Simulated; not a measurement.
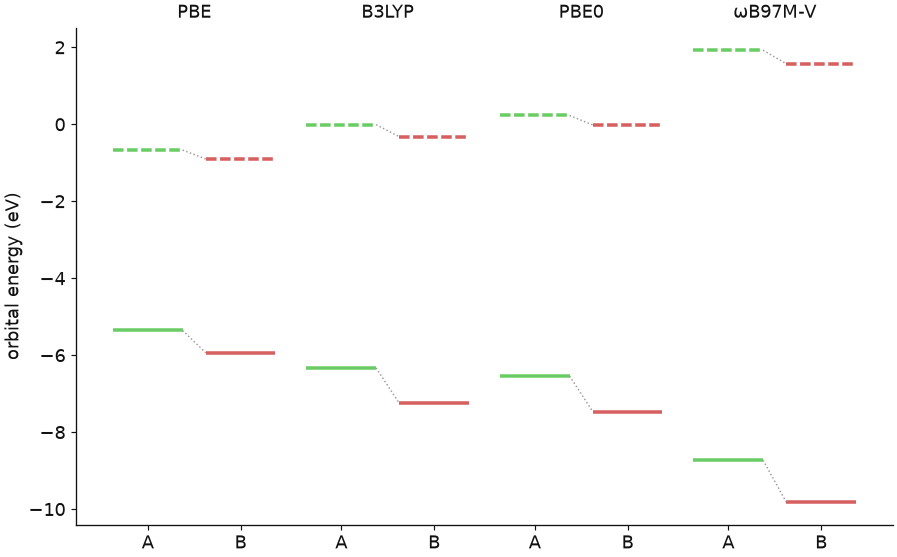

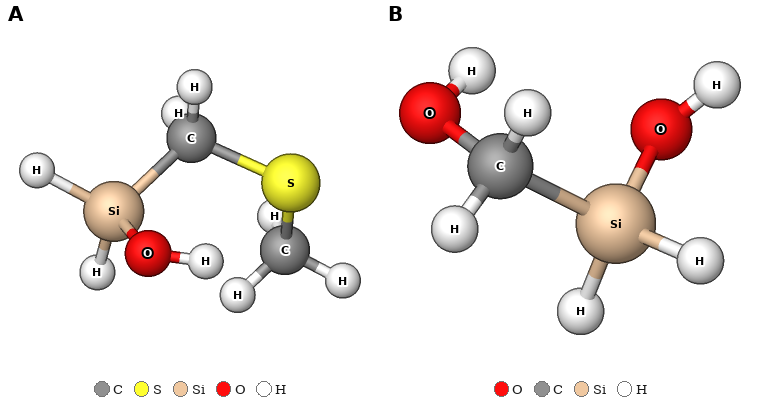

One change: A, C₂H₈OSSi (SMILES CSC[SiH2]O), becomes B, CH₆O₂Si (SMILES OC[SiH2]O). CH₃S (bound through S) on C is replaced by OH. HOMO (solid) and LUMO (dashed) computed in def2-TZVPP at PBE0-D4/def2-TZVP geometries, both minima by their frequencies, gas phase. Empty levels above zero depend strongly on the basis.

What does the change do to HOMO and LUMO?

PBE: the HOMO falls by 0.58 eV, the LUMO falls by 0.23 eV, and the separation goes from 4.69 to 5.04 eV. B3LYP: the HOMO falls by 0.92 eV, the LUMO falls by 0.31 eV, and the separation goes from 6.32 to 6.93 eV. PBE0: the HOMO falls by 0.93 eV, the LUMO falls by 0.25 eV, and the separation goes from 6.77 to 7.45 eV. ωB97M-V: the HOMO falls by 1.09 eV, the LUMO falls by 0.35 eV, and the separation goes from 10.65 to 11.39 eV.

Do the functionals agree on the effect?

They agree on the direction for both levels; the HOMO shift lies between −1.09 and −0.58 eV and the LUMO shift between −0.35 and −0.23 eV, while the separations themselves differ by up to 6.4 eV between functionals.

Caveats: one conformer of each flexible molecule.
